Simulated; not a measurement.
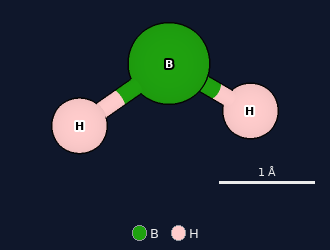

*The structure as given in the input (ball-and-stick view of the molecule without its box, seen at a tilt).*

Bond lengths as drawn: B–H 1.13 to 1.20 Å.

# Geometry relaxation, with input and output: BH$_{2}$

System: BH$_{2}$ (molecule in a box, 3 atoms in the cell).
Method: DFT PBE+D3(BJ), scalar-relativistic, plane waves, PAW, spin-polarised.

It belongs to a series of runs on one base structure; here: gas reference in a box of 15 x 15.5 x 16 A.

### The input
```yaml
crystal:
  lattice:
    - [15.0, 0.0, 0.0]
    - [0.0, 15.5, 0.0]
    - [0.0, 0.0, 16.0]
  atoms:
    - { symbol: B, position: [0.5011452656, 0.4994289404, 0.4755942317], spin: 1.0 }
    - { symbol: H, position: [0.566253529, 0.5013349585, 0.510565023] }
    - { symbol: H, position: [0.4326012054, 0.4992361011, 0.5138407453] }
  symmetry: { detect: false }
basis:
  ecutwfc: 420
kpoints:
  mp_grid: { grid: [1, 1, 1] }
hamiltonian:
  xc: pbe
  dispersion: d3bj
scf:
  occupations: { method: gaussian, width: 0.005 }
output:
  forces: true
  eigenvalues: true
  populations: true
magnetization:
  spin_polarized: true
relax:
  adjacent_minimum: "off"
  f_tol: 0.01
  max_steps: 80
```

### Output
```
Engine: dft, aarch64-unknown-linux-gnu
Pseudopotentials: kind: paw
Pseudopotential: B, paw, valence charge 3, recommended cutoff 420 eV (normal), B.paw
Pseudopotential: H, paw, valence charge 1, recommended cutoff 420 eV (normal), H.paw
Functional definition: PBE
  parameter kappa = 0.804
  parameter beta = 0.06672455060314922
  exchange = pbe_x(kappa = kappa, mu = beta*pi^2/3)
  correlation = pbe_c(beta = beta)
Crystal: 3 atoms, lattice volume = 3720.000 Å³
Basis set: ecut = 420 eV, 72689 PW (Γ), exchange–correlation on 216×216×216 points (8 copies of the dense FFT grid, shifted against one another)
Bands: 7, of which v1, the nominal top of the filled ones, is band 3 counted from 1 (2 counted from 0)
Symmetry: 1 space group operations
k-points: 1
Non-local potential: B, projectors of the file, l = 0: 2, l = 1: 2, l = 2: 1
Non-local potential: H, projectors of the file, l = 0: 2, l = 1: 1
PAW form: soft (Blöchl's): semilocal exchange-correlation on the pseudo side does not see the compensation charge
PAW one-centre angular grid: B, 110 points (default); XC on 64 Gauss nodes
PAW one-centre angular grid: H, 110 points (default); XC on 64 Gauss nodes
Initial density: superposition of atomic densities (neutral atoms: chi_scale 0, normalization atom)
Starting moments: Σ|m| = 1 μB on 1 of 3 sites
Initial wavefunctions: pseudopotential atomic-orbital guess
Functional: x = pbe(κ = 0.804, μ = 0.2195149727645171), c = pbe(β = 0.06672455060314922)
SCF iter   1: F=—  HF=-185.215477 eV  |F-HF|=—  |Δ(HF+E_count)|=         —  Δρ=5.80e-3 (↑5.40e-3 ↓5.80e-3)  dr2=3.39e0  dr2_m=1.61e-1  M=1.000 μB ∫|m|=1.022 μB  β_m=1.00  ethr=3.10e-3  ⟨swp⟩=8.5  Hψ=172  notcnv=0
preconditioner: auto → Resta (q_TF=auto, 0.906 Å⁻¹)  ε∞=1.0  [insulator: Δε(μ)=0.935 eV  Ē_g=4.760 eV  σ=0.005 eV  W_gap=1.00  n_scr=44 (ndim 8)  ℏωp=0.6 eV  f_vac=0.932  D(μ)=0.00/eV (n_scr^D=0)  ε∞_Penn≈1.0  vacuum switching on, ρ_ref=1.6e-3 e/Å³]
spin=Collinear: Resta preconditioning applied to the charge; magnetization (m = ρ↑ − ρ↓) channel mixes plain (no charge-response kernel on spin).
SCF iter   2: F=—  HF=-184.707234 eV  |F-HF|=—  |Δ(HF+E_count)|=   5.08e-1  Δρ=3.34e-3 (↑3.34e-3 ↓3.18e-3)  dr2=1.29e0  dr2_m=5.76e-3  M=1.000 μB ∫|m|=1.023 μB  β_m=1.00  ethr=3.10e-3  ⟨swp⟩=3.5  Hψ=51  notcnv=0  defer=1
SCF iter   3: F=—  HF=-184.235413 eV  |F-HF|=—  |Δ(HF+E_count)|=   4.72e-1  Δρ=5.73e-4 (↑5.73e-4 ↓3.65e-4)  dr2=4.22e-2  dr2_m=1.66e-3  M=1.000 μB ∫|m|=1.024 μB  β_m=0.30  ethr=3.10e-3  ⟨swp⟩=4.0  Hψ=45  notcnv=0  defer=1
SCF iter   4: F=—  HF=-184.223203 eV  |F-HF|=—  |Δ(HF+E_count)|=   1.22e-2  Δρ=3.43e-4 (↑3.43e-4 ↓2.90e-4)  dr2=1.00e-2  dr2_m=3.66e-4  M=1.000 μB ∫|m|=1.025 μB  β_m=1.00  ethr=8.44e-4  ⟨swp⟩=2.0  Hψ=29  notcnv=0  defer=1
SCF iter   5: F=—  HF=-184.222562 eV  |F-HF|=—  |Δ(HF+E_count)|=   6.41e-4  Δρ=1.03e-4 (↑1.01e-4 ↓1.03e-4)  dr2=9.17e-4  dr2_m=3.73e-5  M=1.000 μB ∫|m|=1.025 μB  β_m=0.30  ethr=2.00e-4  ⟨swp⟩=3.0  Hψ=33  notcnv=0  defer=1
SCF iter   6: F=—  HF=-184.222130 eV  |F-HF|=—  |Δ(HF+E_count)|=   4.32e-4  Δρ=3.60e-5 (↑3.60e-5 ↓3.51e-5)  dr2=1.29e-4  dr2_m=1.47e-5  M=1.000 μB ∫|m|=1.025 μB  β_m=0.30  ethr=1.83e-5  ⟨swp⟩=5.0  Hψ=33  notcnv=0  defer=1
Mixer restart at iter 6: flushing history
spin-set hold released at iteration 6 (site moments contracting): the magnetisation degrees of freedom join the quasi-Newton model from the next iteration; the mixer history was flushed
SCF iter   7: F=—  HF=-184.221935 eV  |F-HF|=—  |Δ(HF+E_count)|=   1.95e-4  Δρ=2.35e-5 (↑2.35e-5 ↓2.23e-5)  dr2=3.32e-5  dr2_m=9.43e-6  M=1.000 μB ∫|m|=1.025 μB  β_m=0.58  ethr=2.58e-6  ⟨swp⟩=4.5  Hψ=34  notcnv=0  defer=1
SCF iter   8: F=—  HF=-184.221878 eV  |F-HF|=—  |Δ(HF+E_count)|=   5.61e-5  Δρ=5.69e-6 (↑4.47e-6 ↓5.69e-6)  dr2=5.51e-7  dr2_m=7.43e-7  M=1.000 μB ∫|m|=1.025 μB  β_m=0.63  ethr=5.00e-8  ⟨swp⟩=14.5  Hψ=204  notcnv=0
SCF iter   9: F=—  HF=-184.221882 eV  |F-HF|=—  |Δ(HF+E_count)|=   3.50e-6  Δρ=2.07e-6 (↑2.07e-6 ↓1.39e-6)  dr2=5.12e-8  dr2_m=9.25e-8  M=1.000 μB ∫|m|=1.025 μB  β_m=0.69  ethr=1.10e-8  ⟨swp⟩=10.0  Hψ=97  notcnv=0
SCF iter  10: F=-184.221882 eV  HF=-184.221882 eV  |F-HF|=1.97e-8  |Δ(HF+E_count)|=   1.61e-7  Δρ=6.48e-7 (↑6.08e-7 ↓6.48e-7)  dr2=3.66e-9  dr2_m=1.28e-8  M=1.000 μB ∫|m|=1.025 μB  ethr=1.02e-9  ⟨swp⟩=5.0  Hψ=62  notcnv=0
SCF 1 converged in 10 iterations: F = -184.221882 eV  dr2 = 3.66e-9
  greatest PAW one-centre occupation: 0.626 electrons in one spin orbital (limit 2), on the B atom at site 0 (counted from 0), in its partial waves of l = 0
relax step   1: F+E_penalty+E_count = -184.22188212 eV  Δ(F+E_penalty+E_count) = +0.000e0 eV  max|allowed force component| = 1.992e0 eV/Å  Δτ_max = 0.0000 Å  (10 SCF iters, dr2 threshold 2.50e-6 eV, accepted)
Initial density: handed on by an earlier stage of this run
Starting moments: Σ|m| = 1 μB on 1 of 3 sites; this step starts from the density that it was given
Initial wavefunctions: those handed on with the density
iter 1 solved again at ethr=7.17e-4 eV; its pass at ethr=3.10e-3 eV (dr2=3.59e-2 eV) is discarded
SCF iter   1: F=—  HF=-184.329070 eV  |F-HF|=—  |Δ(HF+E_count)|=         —  Δρ=6.21e-4 (↑6.21e-4 ↓5.71e-4)  dr2=3.55e-2  dr2_m=1.08e-3  M=1.000 μB ∫|m|=1.026 μB  β_m=0.30  ethr=7.17e-4  ⟨swp⟩=1.5  Hψ=93  notcnv=0  defer=1
preconditioner: auto → Resta (q_TF=auto, 0.906 Å⁻¹)  ε∞=1.0  [insulator: Δε(μ)=1.571 eV  Ē_g=6.662 eV  σ=0.005 eV  W_gap=1.00  n_scr=44 (ndim 8)  ℏωp=1.1 eV  f_vac=0.948  D(μ)=0.00/eV (n_scr^D=0)  ε∞_Penn≈1.0  vacuum switching on, ρ_ref=3.2e-3 e/Å³]
spin=Collinear: Resta preconditioning applied to the charge; magnetization (m = ρ↑ − ρ↓) channel mixes plain (no charge-response kernel on spin).
SCF iter   2: F=—  HF=-184.324328 eV  |F-HF|=—  |Δ(HF+E_count)|=   4.74e-3  Δρ=3.90e-4 (↑3.90e-4 ↓3.46e-4)  dr2=1.05e-2  dr2_m=6.46e-4  M=1.000 μB ∫|m|=1.026 μB  β_m=0.48  ethr=7.10e-4  ⟨swp⟩=3.0  Hψ=20  notcnv=0  defer=1
SCF iter   3: F=—  HF=-184.324732 eV  |F-HF|=—  |Δ(HF+E_count)|=   4.05e-4  Δρ=1.01e-4 (↑1.01e-4 ↓6.83e-5)  dr2=2.83e-4  dr2_m=1.04e-4  M=1.000 μB ∫|m|=1.027 μB  β_m=0.63  ethr=2.11e-4  ⟨swp⟩=2.5  Hψ=28  notcnv=0  defer=1
SCF iter   4: F=—  HF=-184.325088 eV  |F-HF|=—  |Δ(HF+E_count)|=   3.56e-4  Δρ=2.30e-5 (↑2.30e-5 ↓1.30e-5)  dr2=1.54e-5  dr2_m=5.29e-6  M=1.000 μB ∫|m|=1.027 μB  β_m=0.63  ethr=5.65e-6  ⟨swp⟩=7.5  Hψ=46  notcnv=0  defer=1
SCF iter   5: F=-184.325108 eV  HF=-184.325108 eV  |F-HF|=5.30e-7  |Δ(HF+E_count)|=   1.95e-5  Δρ=5.51e-6 (↑5.51e-6 ↓2.58e-6)  dr2=7.76e-7  dr2_m=3.79e-7  M=1.000 μB ∫|m|=1.027 μB  ethr=3.07e-7  ⟨swp⟩=14.5  Hψ=125  notcnv=0
SCF 2 converged in 5 iterations: F = -184.325108 eV  dr2 = 7.76e-7
  greatest PAW one-centre occupation: 0.615 electrons in one spin orbital (limit 2), on the B atom at site 0 (counted from 0), in its partial waves of l = 0
relax step   2: F+E_penalty+E_count = -184.32510837 eV  Δ(F+E_penalty+E_count) = -1.032e-1 eV  max|allowed force component| = 4.866e-1 eV/Å  Δτ_max = 0.0745 Å  (5 SCF iters, dr2 threshold 1.00e-4 eV, accepted)
SCF iter   1: F=—  HF=-184.330995 eV  |F-HF|=—  |Δ(HF+E_count)|=         —  Δρ=1.95e-4 (↑1.95e-4 ↓1.78e-4)  dr2=3.02e-3  dr2_m=1.87e-4  M=1.000 μB ∫|m|=1.028 μB  β_m=0.30  ethr=7.22e-4  ⟨swp⟩=2.0  Hψ=59  notcnv=0  defer=1
preconditioner: auto → Resta (q_TF=auto, 0.906 Å⁻¹)  ε∞=1.0  [insulator: Δε(μ)=1.460 eV  Ē_g=6.751 eV  σ=0.005 eV  W_gap=1.00  n_scr=44 (ndim 8)  ℏωp=1.1 eV  f_vac=0.948  D(μ)=0.00/eV (n_scr^D=0)  ε∞_Penn≈1.0  vacuum switching on, ρ_ref=3.3e-3 e/Å³]
spin=Collinear: Resta preconditioning applied to the charge; magnetization (m = ρ↑ − ρ↓) channel mixes plain (no charge-response kernel on spin).
SCF iter   2: F=—  HF=-184.330707 eV  |F-HF|=—  |Δ(HF+E_count)|=   2.88e-4  Δρ=1.27e-4 (↑1.27e-4 ↓1.13e-4)  dr2=9.69e-4  dr2_m=1.09e-4  M=1.000 μB ∫|m|=1.028 μB  β_m=0.50  ethr=6.03e-5  ⟨swp⟩=3.0  Hψ=39  notcnv=0  defer=1
SCF iter   3: F=—  HF=-184.330961 eV  |F-HF|=—  |Δ(HF+E_count)|=   2.54e-4  Δρ=3.16e-5 (↑3.16e-5 ↓2.24e-5)  dr2=2.71e-5  dr2_m=1.31e-5  M=1.000 μB ∫|m|=1.028 μB  β_m=0.69  ethr=1.94e-5  ⟨swp⟩=2.5  Hψ=27  notcnv=0  defer=1
iter 4 did not close the SCF: its close was put off for a magnetic moment that had not settled (scf_convergence_deferred on its scf_iter line)
SCF iter   4: F=-184.331011 eV  HF=-184.331011 eV  |F-HF|=1.82e-7  |Δ(HF+E_count)|=   5.05e-5  Δρ=6.09e-6 (↑6.09e-6 ↓3.32e-6)  dr2=1.77e-6  dr2_m=2.75e-7  M=1.000 μB ∫|m|=1.028 μB  β_m=0.65  ethr=2.96e-7  ⟨swp⟩=15.0  Hψ=124  notcnv=0
SCF iter   5: F=-184.331012 eV  HF=-184.331011 eV  |F-HF|=6.11e-8  |Δ(HF+E_count)|=   1.88e-7  Δρ=2.14e-6 (↑2.14e-6 ↓9.32e-7)  dr2=1.29e-7  dr2_m=5.09e-8  M=1.000 μB ∫|m|=1.028 μB  ethr=3.54e-8  ⟨swp⟩=7.5  Hψ=92  notcnv=0
SCF 3 converged in 5 iterations: F = -184.331012 eV  dr2 = 1.29e-7
  greatest PAW one-centre occupation: 0.611 electrons in one spin orbital (limit 2), on the B atom at site 0 (counted from 0), in its partial waves of l = 0
relax step   3: F+E_penalty+E_count = -184.33101156 eV  Δ(F+E_penalty+E_count) = -5.903e-3 eV  max|allowed force component| = 2.638e-2 eV/Å  Δτ_max = 0.0232 Å  (5 SCF iters, dr2 threshold 1.48e-5 eV, accepted)
SCF iter   1: F=—  HF=-184.331063 eV  |F-HF|=—  |Δ(HF+E_count)|=         —  Δρ=2.34e-5 (↑2.34e-5 ↓1.97e-5)  dr2=4.11e-5  dr2_m=3.19e-6  M=1.000 μB ∫|m|=1.028 μB  β_m=0.30  ethr=1.10e-5  ⟨swp⟩=3.5  Hψ=66  notcnv=0  defer=1
preconditioner: auto → Resta (q_TF=auto, 0.906 Å⁻¹)  ε∞=1.0  [insulator: Δε(μ)=1.450 eV  Ē_g=6.789 eV  σ=0.005 eV  W_gap=1.00  n_scr=44 (ndim 8)  ℏωp=1.1 eV  f_vac=0.948  D(μ)=0.00/eV (n_scr^D=0)  ε∞_Penn≈1.0  vacuum switching on, ρ_ref=3.3e-3 e/Å³]
spin=Collinear: Resta preconditioning applied to the charge; magnetization (m = ρ↑ − ρ↓) channel mixes plain (no charge-response kernel on spin).
SCF iter   2: F=—  HF=-184.331077 eV  |F-HF|=—  |Δ(HF+E_count)|=   1.40e-5  Δρ=1.55e-5 (↑1.55e-5 ↓1.23e-5)  dr2=1.30e-5  dr2_m=1.86e-6  M=1.000 μB ∫|m|=1.028 μB  β_m=0.50  ethr=8.22e-7  ⟨swp⟩=2.5  Hψ=36  notcnv=0  defer=1
SCF iter   3: F=—  HF=-184.331085 eV  |F-HF|=—  |Δ(HF+E_count)|=   7.28e-6  Δρ=4.10e-6 (↑4.10e-6 ↓2.62e-6)  dr2=4.43e-7  dr2_m=2.14e-7  M=1.000 μB ∫|m|=1.028 μB  β_m=0.68  ethr=2.60e-7  ⟨swp⟩=2.5  Hψ=27  notcnv=0  defer=1
iter 4 did not close the SCF: its close was put off for a magnetic moment that had not settled (scf_convergence_deferred on its scf_iter line)
SCF iter   4: F=-184.331086 eV  HF=-184.331086 eV  |F-HF|=2.03e-8  |Δ(HF+E_count)|=   1.21e-6  Δρ=9.80e-7 (↑9.80e-7 ↓4.91e-7)  dr2=4.70e-8  dr2_m=6.96e-9  M=1.000 μB ∫|m|=1.028 μB  β_m=0.63  ethr=2.00e-9  ⟨swp⟩=12.0  Hψ=104  notcnv=0
SCF iter   5: F=-184.331086 eV  HF=-184.331086 eV  |F-HF|=9.97e-10  |Δ(HF+E_count)|=   3.24e-8  Δρ=3.01e-7 (↑3.01e-7 ↓1.39e-7)  dr2=4.53e-9  dr2_m=5.19e-10  M=1.000 μB ∫|m|=1.028 μB  ethr=9.40e-10  ⟨swp⟩=6.5  Hψ=83  notcnv=0
SCF 4 converged in 5 iterations: F = -184.331086 eV  dr2 = 4.53e-9
  greatest PAW one-centre occupation: 0.612 electrons in one spin orbital (limit 2), on the B atom at site 0 (counted from 0), in its partial waves of l = 0
relax step   4: F+E_penalty+E_count = -184.33108601 eV  Δ(F+E_penalty+E_count) = -7.445e-5 eV  max|allowed force component| = 1.439e-3 eV/Å  Δτ_max = 0.0028 Å  (5 SCF iters, accepted)
```

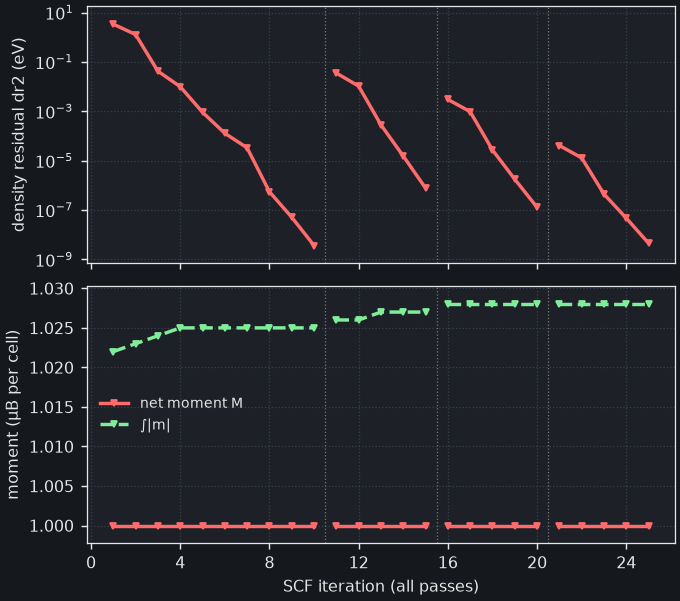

*Convergence of the self-consistent field: density residual dr2 and magnetic moment against the SCF iteration. The dotted lines part the SCF passes of the relaxation: geometry steps, rejected trials and re-solves on a re-selected basis.*

The passes take 10, 5, 5 and 5 iterations. The net moment stays at 1.0 μB per cell.

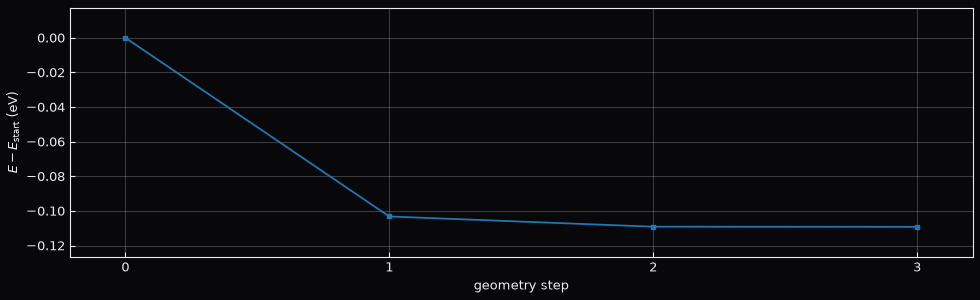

*Progress of the relaxation, step by step (the first geometry is step 0 here and step 1 in the log).*

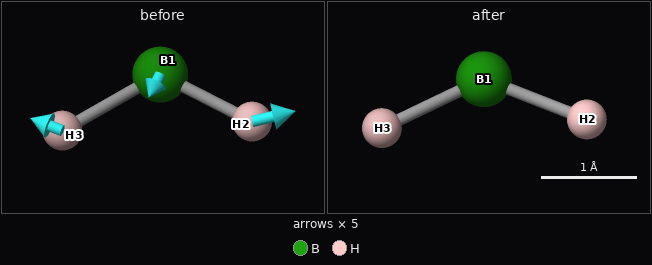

*Before (left) and after (right) the relaxation, at one scale (ball-and-stick view of the molecule without its box, seen at a tilt). The teal arrows give the displacements, magnified 5 times.*

H2 moves most after the best rigid fit: 0.095 Å. Largest moves by element: H 0.095 Å, B 0.057 Å. Among the contacts that change: B1–H2 1.126 → 1.196 Å. Among the angles that change: H2–B1–H3 119.4° → 129.7°. Over 3 geometry steps the energy falls by 0.109 eV. Largest force component: 2 eV/Å at the start, 0.0014 eV/Å at the end. (Atoms are counted from 1 in the order of the input.)

```
SCF converged after 5 iterations
Magnetization: 1.0000 μB (3.0000 up, 2.0000 down)
Absolute magnetization: 1.0286 μB (∫|ρ↑−ρ↓|, with the PAW one-centre terms)
Spin contamination: 0.0018 ħ² per cell (⟨S²⟩ above its minimum at these occupations)
Per-site moments (μB) at R_I (Å): [(0.10962604640302329, 0.49352443950014574), (0.009947234771885067, 0.49352443950014574), (0.00995009623078689, 0.4935526616360265)]
Free energy (F): -184.331086 eV
Harris-Foulkes:  -184.331086 eV  (|F-HF|=9.97e-10)
Internal energy: -184.331086 eV  (E = F + TS)
E sigma→0 (E₀):  -184.331086 eV
Fermi energy:    -4.171661 eV
--- Per-component energies (eV) ---
  E_band       = -47.143563
  E_kinetic    = 69.593675
  E_local      = -307.713839  (includes V_loc(G=0)·N_el)
  E_nonlocal   = 16.804844
  E_hartree    = 117.574774
  E_xc         = -46.933264
  E_vxc        = -56.856344  (∫ρ·V_xc dr)
  E_paw        = -79.694399  (= ΣΔE_a)
  E_vpaw       = -4.118192  (= ΣTr[D̂ρ^β])
  E_aug_tail   = -0.002634  (compensation charges beyond the density's cutoff)
  E_ewald      = 46.055558
  E_disp       = -0.015801  (pairwise vdW)
  E_smearing   = -0.000000  (= −TS)
  E_closure    = -0.000000  (closes the sum)
  Σ components = -184.331086   (vs F -184.331086, Δ=0.00e0)
--- Forces (eV/Å), atoms counted from 1 ---
  atom   1  B     -0.00143575    -0.00008276    -0.00100416
  atom   2  H      0.00102967     0.00005452     0.00089247
  atom   3  H      0.00041713     0.00003144     0.00021859
  max |Σ_I F_I| component: 1.07e-4 eV/Å
--- Band table (eV) ---
  k-point 0 ↑: bands = ["-12.4118", "-9.1139", "-4.8982", "-3.4451", "-0.3000", "0.3013", "0.3812"]
  k-point 0 ↓: bands = ["-11.8357", "-8.8841", "-2.8168", "-2.4386", "-0.1157", "0.3881", "0.5215"]
--- Relaxed structure (4 steps of the walk, 4 accepted, 0 SCFs on fresh bases) ---
  F+E_penalty+E_count = -184.33108601 eV   max|allowed force component| = 1.439e-3 eV/Å
  atoms:
    - { symbol: B, position: [0.4995386595439311, 0.49948074754156957, 0.47882507869830176] }
    - { symbol: H, position: [0.572408412755138, 0.5014016814078316, 0.5091740250346131] }
    - { symbol: H, position: [0.4280529277009309, 0.4991175710505989, 0.512000896267085] }
--- Löwdin populations: 3 sites ---
  site symbol       q [e]    m [muB]
     0      B      3.0103     1.0118
     1      H      0.9247    -0.0086
     2      H      0.9247    -0.0086
  spilling = 0.028082 (of n_electrons = 5.000000)
```

### File populations.tsv
```
# site	symbol	l	j	q_up	q_dn
# orbitals = lowdin
# n_electrons = 5.000000
# spilling = 0.028082
0	B	0_2S	-	0.634599	0.456625
0	B	1_2P	-	1.376439	0.542609
1	H	0_1S	-	0.458029	0.466626
2	H	0_1S	-	0.458036	0.466627
```

### Key numbers

| quantity | value |
| --- | --- |
| outcome | converged |
| electrons treated | 5 |
| free energy | −184.3311 eV |
| Fermi energy | −4.172 eV |
| gap on the k-point mesh | 1.45 eV |
| net moment of the cell | 1.00 μB |
| integrated absolute moment | 1.03 μB |
| final volume | 3720.00 Å³ |
| largest force (length of the vector) at the end | 0.002 eV/Å |
| hardware | 4 threads of an Arm (aarch64) CPU, shared host |
| wall time | 33 s (CPU time 1.9 min) |
| peak memory | 1.9 GiB |
